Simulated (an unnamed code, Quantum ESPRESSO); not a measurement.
# honeycomb BP, 1 layer in an electric field, part 4 of 6

Aim: how honeycomb BP, 1 layer screens a field along its normal, and what the field does to its bands.

Quantum ESPRESSO 7.5; plane-wave DFT, RPBE, GBRV ultrasoft pseudopotentials made under PBE; geometry and cross-check by the unnamed code with PAW datasets.

So far. Step 6 (SCF with pw.x: field 0.1 V/Å): The dipole goes from -0.0000 to 0.0131 e Å, 0.1314 e Å per V/Å. Step 7 (Potential by pp.x): The slope in the vacuum is 0.100 eV/Å for an applied 0.10 V/Å, as it should be.

## Step 8: Ground state: field 0.2 V/Å

f2.in

```
&control
  prefix = 'f2'
  outdir = './out'
  pseudo_dir = './pseudo'
  calculation = 'scf'
  tprnfor = .true.
  tefield = .true.
  dipfield = .true.
/
&system
  ibrav = 0
  nat = 2
  ntyp = 2
  ecutwfc = 40
  ecutrho = 200
  input_dft = 'rpbe'
  occupations = 'smearing'
  smearing = 'fd'
  degauss = 0.004
  edir = 3
  emaxpos = 0.97
  eopreg = 0.04
  eamp = 0.00388938
/
&electrons
  conv_thr = 1e-09
  mixing_beta = 0.4
  electron_maxstep = 120
  mixing_mode = 'plain'
  startingpot = 'file'
/
ATOMIC_SPECIES
  P   30.9738  p_pbe_v1.5.uspp.F.UPF
  B   10.8100  b_pbe_v1.4.uspp.F.UPF
CELL_PARAMETERS angstrom
  3.21398541805985 0.00000000000000 0.00000000000000
  -1.60699270902992 2.78339301943258 0.00000000000000
  0.00000000000000 0.00000000000000 17.00000000000000
ATOMIC_POSITIONS crystal
  P   0.666666666667 0.333333333333 0.500000006271
  B   0.333333333333 0.666666666667 0.499999993729
K_POINTS automatic
  12 12 1 0 0 0
```

Run with:

```sh
$ cp -r out/f0.save out/f2.save
$ OMP_NUM_THREADS=1 mpirun -n 2 pw.x -nk 2 -in f2.in > f2.out
```

Output:

```text
[banner, memory and clock lines left out]
Program PWSCF v.7.5 starts
[...]
number of electrons       =         8.00
     number of Kohn-Sham states=            8
     kinetic-energy cutoff     =      40.0000  Ry
     charge density cutoff     =     200.0000  Ry
[...]
number of k points=    74  Fermi-Dirac smearing, width (Ry)=  0.0040
[...]
Dense  grid:    49123 G-vectors     FFT dimensions: (  27,  27, 150)
[...]
The initial density is read from file :
[...]
negative rho (up, down):  1.366E-04 0.000E+00
[...]
Starting wfcs are    8 randomized atomic wfcs
[...]
negative rho (up, down):  1.364E-04 0.000E+00
[...]
estimated scf accuracy    <       0.00207376 Ry
[...]
negative rho (up, down):  1.366E-04 0.000E+00
[...]
estimated scf accuracy    <       0.00066499 Ry
[...]
negative rho (up, down):  1.367E-04 0.000E+00
[...]
estimated scf accuracy    <       0.00000471 Ry
[...]
negative rho (up, down):  1.365E-04 0.000E+00
[...]
estimated scf accuracy    <       0.00000755 Ry
[...]
negative rho (up, down):  1.365E-04 0.000E+00
[...]
estimated scf accuracy    <       0.00000041 Ry
[...]
negative rho (up, down):  1.364E-04 0.000E+00
[...]
estimated scf accuracy    <          2.9E-09 Ry
[...]
negative rho (up, down):  1.364E-04 0.000E+00
[...]
estimated scf accuracy    <          2.7E-09 Ry
[...]
negative rho (up, down):  1.363E-04 0.000E+00
[...]
estimated scf accuracy    <          2.0E-09 Ry
[...]
negative rho (up, down):  1.363E-04 0.000E+00
[...]
Computed dipole along edir(3) :
        Dipole                0.0497 Ry au,          0.1262 Debye
        Dipole field          0.0006 Ry au,
        E field amplitude [Ha a.u.]:  3.8894E-03
        Potential amp.        0.2024 Ry
        Total length         30.8403 bohr
[...]
the Fermi energy is    -2.4090 ev
!    total energy              =     -21.95011986 Ry
     estimated scf accuracy    <          8.6E-12 Ry
     smearing contrib. (-TS)   =      -0.00000040 Ry
     internal energy E=F+TS    =     -21.95011946 Ry
[...]
one-electron contribution =    -100.72883315 Ry
     hartree contribution      =      51.48128131 Ry
     xc contribution           =      -8.89452450 Ry
     ewald contribution        =      36.19231294 Ry
     electric field correction =      -0.00035606 Ry
     convergence has been achieved in   9 iterations
     negative rho (up, down):  1.363E-04 0.000E+00
[...]
Total force =     0.000175     Total SCF correction =     0.000008
[...]
```

Numbers from this step:

| Property | Result |
| --- | --- |
| free energy | -298.6466 eV |
| Fermi energy | -2.409 eV |
| dipole along the normal | 0.02627 e·Å |
| valence top, on the run's zero | -2.876 eV |
| conduction bottom, on the run's zero | -1.942 eV |

The dipole goes from -0.0000 to 0.0263 e Å, 0.1314 e Å per V/Å.

## Step 9: Potential by pp.x

f2.pot.in

```
&inputpp
  prefix = 'f2'
  outdir = './out'
  filplot = 'f2.pot.dat'
  plot_num = 11
/
```

Run with:

```sh
$ OMP_NUM_THREADS=1 mpirun -n 2 pp.x -in f2.pot.in > f2.pot.out
```

Numbers from this step:

| Quantity | Value |
| --- | --- |
| slope of the potential above | 0.2000 eV/Å |
| upper vacuum line continued to the top atoms, over the valence top | 4.796 eV |
| slope of the potential below | 0.2000 eV/Å |
| lower vacuum line continued to the bottom atoms, over the valence top | 5.328 eV |

The slope in the vacuum is 0.200 eV/Å for an applied 0.20 V/Å, as it should be.

## Step 10: Band structure: field 0.2 V/Å

f2.bands.in

```
&control
  prefix = 'f2.bands'
  outdir = './out'
  pseudo_dir = './pseudo'
  calculation = 'bands'
  tefield = .true.
  dipfield = .true.
/
&system
  ibrav = 0
  nat = 2
  ntyp = 2
  ecutwfc = 40
  ecutrho = 200
  input_dft = 'rpbe'
  occupations = 'smearing'
  smearing = 'fd'
  degauss = 0.004
  edir = 3
  emaxpos = 0.97
  eopreg = 0.04
  eamp = 0.00388938
  nbnd = 10
/
&electrons
  conv_thr = 1e-07
  mixing_beta = 0.4
  electron_maxstep = 120
  mixing_mode = 'local-TF'
/
ATOMIC_SPECIES
  P   30.9738  p_pbe_v1.5.uspp.F.UPF
  B   10.8100  b_pbe_v1.4.uspp.F.UPF
CELL_PARAMETERS angstrom
  3.21398541805985 0.00000000000000 0.00000000000000
  -1.60699270902992 2.78339301943258 0.00000000000000
  0.00000000000000 0.00000000000000 17.00000000000000
ATOMIC_POSITIONS crystal
  P   0.666666666667 0.333333333333 0.500000006271
  B   0.333333333333 0.666666666667 0.499999993729
K_POINTS crystal_b
4
  0.0000000000 0.0000000000 0.0000000000 14
  0.5000000000 0.0000000000 0.0000000000 14
  0.3333333333 0.3333333333 0.0000000000 14
  0.0000000000 0.0000000000 0.0000000000 1
```

Run with:

```sh
$ cp -r out/f2.save out/f2.bands.save
$ cp out/f2.xml out/f2.bands.xml
$ OMP_NUM_THREADS=1 mpirun -n 2 pw.x -nk 2 -in f2.bands.in > f2.bands.out
```

Output:

```text
[banner, memory and clock lines left out]
Program PWSCF v.7.5 starts
[citation notice left out]

[...]
bravais-lattice index     =            0
     lattice parameter (alat)  =       6.0736  a.u.
     unit-cell volume          =    1026.2755 (a.u.)^3
     number of atoms/cell      =            2
     number of atomic types    =            2
     number of electrons       =         8.00
     number of Kohn-Sham states=           10
     kinetic-energy cutoff     =      40.0000  Ry
     charge density cutoff     =     200.0000  Ry
     Exchange-correlation= RPBE
                           (   1   4  44   4   0   0   0)

[...]
PseudoPot. # 1 for P  read from file:
     ./pseudo/p_pbe_v1.5.uspp.F.UPF
     Pseudo is Ultrasoft + core correction, Zval =  5.0
     Generated by new atomic code, or converted to UPF format
     Using radial grid of  903 points,  6 beta functions with:
                l(1) =   0
                l(2) =   0
                l(3) =   1
                l(4) =   1
                l(5) =   2
                l(6) =   2
     Q(r) pseudized with  8 coefficients,  rinner =    1.300   1.300   1.300
                                                       1.300   1.300

     PseudoPot. # 2 for B  read from file:
     ./pseudo/b_pbe_v1.4.uspp.F.UPF
     Pseudo is Ultrasoft + core correction, Zval =  3.0
     Generated by new atomic code, or converted to UPF format
     Using radial grid of  781 points,  4 beta functions with:
                l(1) =   0
                l(2) =   0
                l(3) =   1
                l(4) =   1
     Q(r) pseudized with  8 coefficients,  rinner =    1.100   1.100   1.100

     atomic species   valence    mass     pseudopotential
     P                 5.00    30.97380     P ( 1.00)
     B                 3.00    10.81000     B ( 1.00)

     No symmetry found

[...]
number of k points=    43  Fermi-Dirac smearing, width (Ry)=  0.0040
[...]
Dense  grid:    49123 G-vectors     FFT dimensions: (  27,  27, 150)

     Smooth grid:    35133 G-vectors     FFT dimensions: (  25,  25, 135)

     The potential is recalculated from file :
     ./out/f2.bands.save/charge-density

     negative rho (up, down):  1.363E-04 0.000E+00

     Adding external electric field

     Computed dipole along edir(3) :
        Dipole                0.0497 Ry au,          0.1262 Debye
        Dipole field          0.0006 Ry au,

        E field amplitude [Ha a.u.]:  3.8894E-03
        Potential amp.        0.2024 Ry
        Total length         30.8403 bohr

     Starting wfcs are    8 randomized atomic wfcs +    2 random wfcs

     Band Structure Calculation
     Davidson diagonalization with overlap

     ethr =  1.25E-09,  avg # of iterations = 72.3

     End of band structure calculation

          k = 0.0000 0.0000 0.0000 (  4361 PWs)   bands (ev):

   -16.5398  -6.9765  -4.5466  -4.5466   0.7128   1.5820   1.7864   1.7864
     2.1842   2.7576

          k = 0.0357 0.0206 0.0000 (  4339 PWs)   bands (ev):

   -16.5205  -6.9555  -4.6511  -4.5863   0.7360   1.5967   1.7593   1.8673
     2.2086   2.8605

[...]
```

Band numbers count within the set of bands kept for display. Electronic bands along the path, in eV, zero at the highest filled level of the SCF mesh; v1 is the highest filled band, c1 the lowest empty one:

```csv
point,v3,v2,v1,c1,c2,c3,c4
Γ,-4.10,-1.67,-1.67,3.59,4.46,4.66,4.66
M,-8.30,-3.65,-1.04,1.52,2.89,7.80,8.53
K,-7.90,-6.23,0.00,0.93,6.50,7.29,8.54
Γ,-4.10,-1.67,-1.67,3.59,4.46,4.66,4.66
```

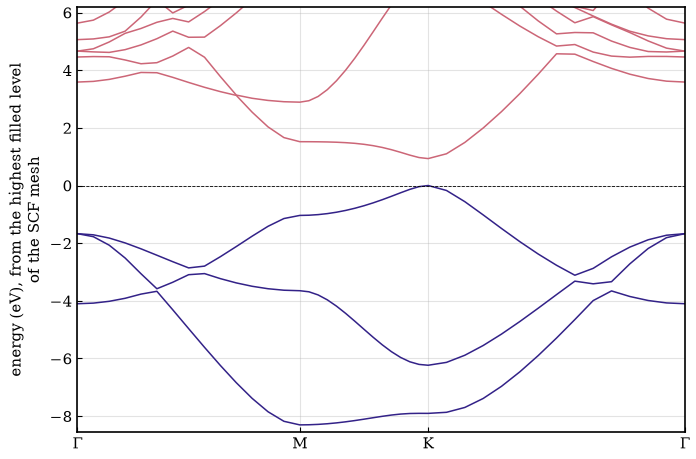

Electronic bands along the path; lines of filled and empty bands in two colours.

Upper empty bands that drop with the field can be states of the vacuum, held by the sawtooth; they depend on the cell's width.

Along this path the valence top lies at K and the conduction bottom at K.

## Step 11: Self-consistent run: field -0.2 V/Å

f3.in, as its differences from the input of step 8:

```diff
@@ -1,3 +1,3 @@
 &control
-  prefix = 'f2'
+  prefix = 'f3'
   outdir = './out'
@@ -22,3 +22,3 @@
   eopreg = 0.04
-  eamp = 0.00388938
+  eamp = -0.00388938
 /
```

Run with:

```sh
$ cp -r out/f0.save out/f3.save
$ OMP_NUM_THREADS=1 mpirun -n 2 pw.x -nk 2 -in f3.in > f3.out
```

Output:

```text
[banner, memory and clock lines left out]
Program PWSCF v.7.5 starts
[...]
number of electrons       =         8.00
     number of Kohn-Sham states=            8
     kinetic-energy cutoff     =      40.0000  Ry
     charge density cutoff     =     200.0000  Ry
[...]
number of k points=    74  Fermi-Dirac smearing, width (Ry)=  0.0040
[...]
Dense  grid:    49123 G-vectors     FFT dimensions: (  27,  27, 150)
[...]
The initial density is read from file :
[...]
negative rho (up, down):  1.366E-04 0.000E+00
[...]
Starting wfcs are    8 randomized atomic wfcs
[...]
negative rho (up, down):  1.364E-04 0.000E+00
[...]
estimated scf accuracy    <       0.00207522 Ry
[...]
negative rho (up, down):  1.366E-04 0.000E+00
[...]
estimated scf accuracy    <       0.00066784 Ry
[...]
negative rho (up, down):  1.367E-04 0.000E+00
[...]
estimated scf accuracy    <       0.00000466 Ry
[...]
negative rho (up, down):  1.365E-04 0.000E+00
[...]
estimated scf accuracy    <       0.00000704 Ry
[...]
negative rho (up, down):  1.365E-04 0.000E+00
[...]
estimated scf accuracy    <       0.00000039 Ry
[...]
negative rho (up, down):  1.364E-04 0.000E+00
[...]
estimated scf accuracy    <       0.00000002 Ry
[...]
negative rho (up, down):  1.364E-04 0.000E+00
[...]
estimated scf accuracy    <          1.9E-09 Ry
[...]
negative rho (up, down):  1.363E-04 0.000E+00
[...]
estimated scf accuracy    <          3.6E-09 Ry
[...]
negative rho (up, down):  1.363E-04 0.000E+00
[...]
Computed dipole along edir(3) :
        Dipole               -0.0496 Ry au,         -0.1262 Debye
        Dipole field         -0.0006 Ry au,
        E field amplitude [Ha a.u.]: -3.8894E-03
        Potential amp.       -0.2024 Ry
        Total length         30.8403 bohr
[...]
the Fermi energy is    -2.4664 ev
!    total energy              =     -21.95011986 Ry
     estimated scf accuracy    <          2.1E-12 Ry
     smearing contrib. (-TS)   =      -0.00000040 Ry
     internal energy E=F+TS    =     -21.95011946 Ry
[...]
one-electron contribution =    -100.72883316 Ry
     hartree contribution      =      51.48128120 Ry
     xc contribution           =      -8.89452441 Ry
     ewald contribution        =      36.19231294 Ry
     electric field correction =      -0.00035603 Ry
     convergence has been achieved in   9 iterations
     negative rho (up, down):  1.363E-04 0.000E+00
[...]
Total force =     0.000175     Total SCF correction =     0.000002
[...]
```

Numbers from this step:

| Property | Result |
| --- | --- |
| Fermi energy | -2.466 eV |
| dipole along the normal | -0.02627 e·Å |
| valence top, on the run's zero | -2.933 eV |
| conduction bottom, on the run's zero | -1.999 eV |

The dipole goes from -0.0000 to -0.0263 e Å, 0.1314 e Å per V/Å.

## Step 12: Potential by pp.x

f3.pot.in

```
&inputpp
  prefix = 'f3'
  outdir = './out'
  filplot = 'f3.pot.dat'
  plot_num = 11
/
```

Run with:

```sh
$ OMP_NUM_THREADS=1 mpirun -n 2 pp.x -in f3.pot.in > f3.pot.out
```

This step gave:

```
slope of the potential above                                          : -0.2000 eV/Å
upper vacuum line continued to the top atoms, over the valence top    : 5.328 eV
slope of the potential below                                          : -0.2000 eV/Å
lower vacuum line continued to the bottom atoms, over the valence top : 4.796 eV
```

The slope in the vacuum is -0.200 eV/Å for an applied -0.20 V/Å, as it should be.

Each curve counts from the valence top of its own run.

The runs together. The potential energy by z:

```csv
z (Å),potential at 0 V/Å (eV),potential at 0.1 V/Å (eV),potential at 0.2 V/Å (eV),potential at -0.2 V/Å (eV)
0,5.06,4.70,4.34,5.78
1,5.06,4.44,3.83,6.30
2,5.06,4.54,4.03,6.10
3,5.06,4.64,4.23,5.90
4,5.06,4.74,4.43,5.70
5,5.06,4.84,4.63,5.49
6,5.02,4.90,4.78,5.26
7,4.25,4.21,4.18,4.32
8,-9.32,-9.32,-9.32,-9.31
9,-9.32,-9.31,-9.31,-9.32
10,4.25,4.28,4.32,4.18
11,5.02,5.14,5.26,4.78
12,5.06,5.28,5.49,4.63
13,5.06,5.38,5.70,4.43
14,5.06,5.48,5.90,4.23
15,5.06,5.58,6.10,4.03
16,5.06,5.68,6.30,3.83
```

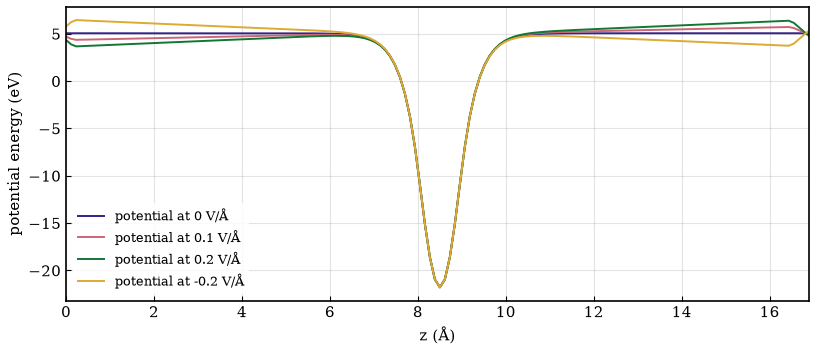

Potential energy, plotted against z.

## Step 13: Bands along a path: field -0.2 V/Å

f3.bands.in, as its differences from the input of step 10:

```diff
@@ -1,3 +1,3 @@
 &control
-  prefix = 'f2.bands'
+  prefix = 'f3.bands'
   outdir = './out'
@@ -21,3 +21,3 @@
   eopreg = 0.04
-  eamp = 0.00388938
+  eamp = -0.00388938
   nbnd = 10
```

Run with:

```sh
$ cp -r out/f3.save out/f3.bands.save
$ cp out/f3.xml out/f3.bands.xml
$ OMP_NUM_THREADS=1 mpirun -n 2 pw.x -nk 2 -in f3.bands.in > f3.bands.out
```

Output:

```text
[banner, memory and clock lines left out]
Program PWSCF v.7.5 starts
[citation notice left out]

[...]
bravais-lattice index     =            0
     lattice parameter (alat)  =       6.0736  a.u.
     unit-cell volume          =    1026.2755 (a.u.)^3
     number of atoms/cell      =            2
     number of atomic types    =            2
     number of electrons       =         8.00
     number of Kohn-Sham states=           10
     kinetic-energy cutoff     =      40.0000  Ry
     charge density cutoff     =     200.0000  Ry
     Exchange-correlation= RPBE
                           (   1   4  44   4   0   0   0)

[...]
PseudoPot. # 1 for P  read from file:
     ./pseudo/p_pbe_v1.5.uspp.F.UPF
     Pseudo is Ultrasoft + core correction, Zval =  5.0
     Generated by new atomic code, or converted to UPF format
     Using radial grid of  903 points,  6 beta functions with:
                l(1) =   0
                l(2) =   0
                l(3) =   1
                l(4) =   1
                l(5) =   2
                l(6) =   2
     Q(r) pseudized with  8 coefficients,  rinner =    1.300   1.300   1.300
                                                       1.300   1.300

     PseudoPot. # 2 for B  read from file:
     ./pseudo/b_pbe_v1.4.uspp.F.UPF
     Pseudo is Ultrasoft + core correction, Zval =  3.0
     Generated by new atomic code, or converted to UPF format
     Using radial grid of  781 points,  4 beta functions with:
                l(1) =   0
                l(2) =   0
                l(3) =   1
                l(4) =   1
     Q(r) pseudized with  8 coefficients,  rinner =    1.100   1.100   1.100

     atomic species   valence    mass     pseudopotential
     P                 5.00    30.97380     P ( 1.00)
     B                 3.00    10.81000     B ( 1.00)

     No symmetry found

[...]
number of k points=    43  Fermi-Dirac smearing, width (Ry)=  0.0040
[...]
Dense  grid:    49123 G-vectors     FFT dimensions: (  27,  27, 150)

     Smooth grid:    35133 G-vectors     FFT dimensions: (  25,  25, 135)

     The potential is recalculated from file :
     ./out/f3.bands.save/charge-density

     negative rho (up, down):  1.363E-04 0.000E+00

     Adding external electric field

     Computed dipole along edir(3) :
        Dipole               -0.0496 Ry au,         -0.1262 Debye
        Dipole field         -0.0006 Ry au,

        E field amplitude [Ha a.u.]: -3.8894E-03
        Potential amp.       -0.2024 Ry
        Total length         30.8403 bohr

     Starting wfcs are    8 randomized atomic wfcs +    2 random wfcs

     Band Structure Calculation
     Davidson diagonalization with overlap
     c_bands:  1 eigenvalues not converged

     ethr =  1.25E-09,  avg # of iterations = 73.2

     End of band structure calculation

          k = 0.0000 0.0000 0.0000 (  4361 PWs)   bands (ev):

   -16.5972  -7.0339  -4.6040  -4.6040   0.6609   1.5860   1.7290   1.7290
     2.2130   2.7053

          k = 0.0357 0.0206 0.0000 (  4339 PWs)   bands (ev):

   -16.5778  -7.0129  -4.7084  -4.6436   0.6841   1.5936   1.7096   1.8099
     2.2373   2.8081

[...]
```

Band numbers count within the set of bands kept for display. Electronic bands along the path, in eV, zero at the highest filled level of the SCF mesh; v1 is the highest filled band, c1 the lowest empty one:

```csv
point,v3,v2,v1,c1,c2,c3,c4
Γ,-4.10,-1.67,-1.67,3.59,4.52,4.66,4.66
M,-8.30,-3.65,-1.04,1.52,2.89,7.80,8.54
K,-7.90,-6.23,0.00,0.93,6.50,7.29,8.54
Γ,-4.10,-1.67,-1.67,3.59,4.52,4.66,4.66
```

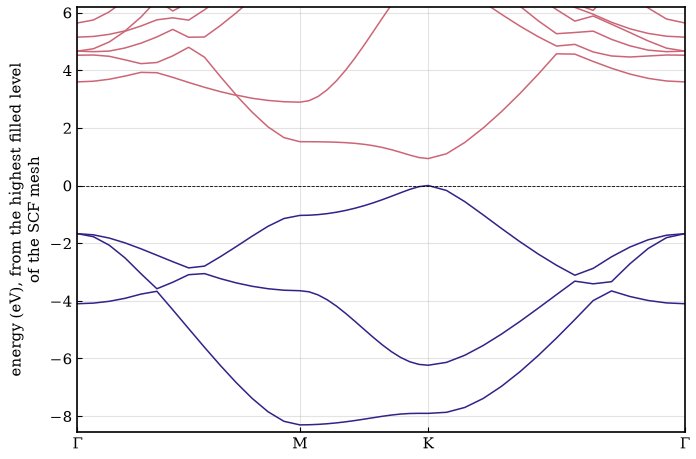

Electronic bands along the path; lines of filled and empty bands in two colours.

Upper empty bands that drop with the field can be states of the vacuum, held by the sawtooth; they depend on the cell's width.

Along this path the valence top lies at K and the conduction bottom at K.

## Step 14: Valence density

The density shows how far the electrons spill into the vacuum.

f0.rho.in

```
&inputpp
  prefix = 'f0'
  outdir = './out'
  filplot = 'f0.rho.dat'
  plot_num = 0
/
```

Run with:

```sh
$ OMP_NUM_THREADS=1 mpirun -n 2 pp.x -in f0.rho.in > f0.rho.out
```

Output:

```text
[banner, memory and clock lines left out]
Program POST-PROC v.7.5 starts

          URL

     ./out/f0.save/

     IMPORTANT: XC functional enforced from input :
     Exchange-correlation= RPBE
                           (   1   4  44   4   0   0   0)
     Any further DFT definition will be discarded
     Please, verify this is what you really want

     negative rho (up, down):  1.366E-04 0.000E+00

     Adding external electric field

     Computed dipole along edir(3) :
        Dipole               -0.0000 Ry au,         -0.0000 Debye
        Dipole field         -0.0000 Ry au,

        Potential amp.        0.0000 Ry
        Total length         30.8403 bohr

     Calling punch_plot, plot_num =   0
     Writing data to file  f0.rho.dat
     Message from routine chdens:
     namelist plot not found or invalid, exiting

Note: The following floating-point exceptions are signalling: IEEE_UNDERFLOW_FLAG IEEE_DENORMAL
Note: The following floating-point exceptions are signalling: IEEE_UNDERFLOW_FLAG IEEE_DENORMAL
```

This step gave:

```
electrons by integration : 8.000 e
```

Mean over planes. Table of valence density, planar mean by z:

```csv
z (Å),"valence density, planar mean (e/Å³)"
4,4.3e-6
5,1.0e-4
6,0.00202
7,0.0400
8,0.410
9,0.410
10,0.0400
11,0.00202
12,1.0e-4
13,4.3e-6
```

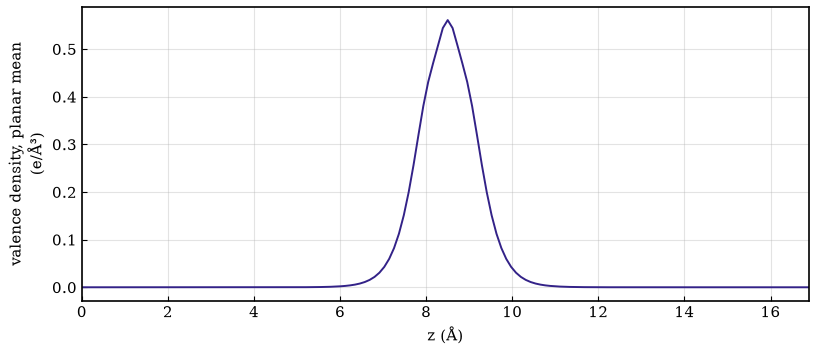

Valence density, planar mean against z.

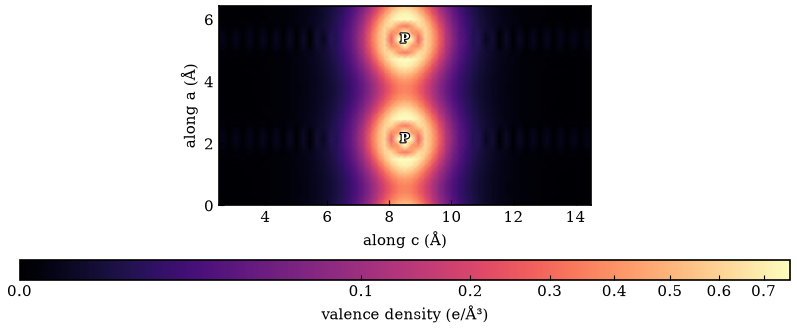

Valence density in the ca plane at fractional y = 0.333, with atoms of P within 0.2 Å of it. It is the smooth field of the valence electrons, not physical close to the nuclei. The colour scale is stretched toward low values. The far vacuum is left out of the map.

The density integrates to 8.000 electrons, as the 8 of the input ask.

## Step 15: Density by pp.x

f2.rho.in

```
&inputpp
  prefix = 'f2'
  outdir = './out'
  filplot = 'f2.rho.dat'
  plot_num = 0
/
```

Run with:

```sh
$ OMP_NUM_THREADS=1 mpirun -n 2 pp.x -in f2.rho.in > f2.rho.out
```

(Continued in part 5 of 6.)

[Logs are printed without paths, hosts, clocks, repeated set-up lines and the standing remarks that a program may print on its own settings, such as how far it seeks lower states.]

[Hosts, paths, dates, database ids (printed as entryN), source tags and the programs' standing remarks are cut or masked in the printed files.]

[Maps of the electrostatic potential energy from the unnamed code leave out the sawtooth potential of an applied field or a dipole correction, so their vacuum need not be flat; planar profiles and work functions include it.]
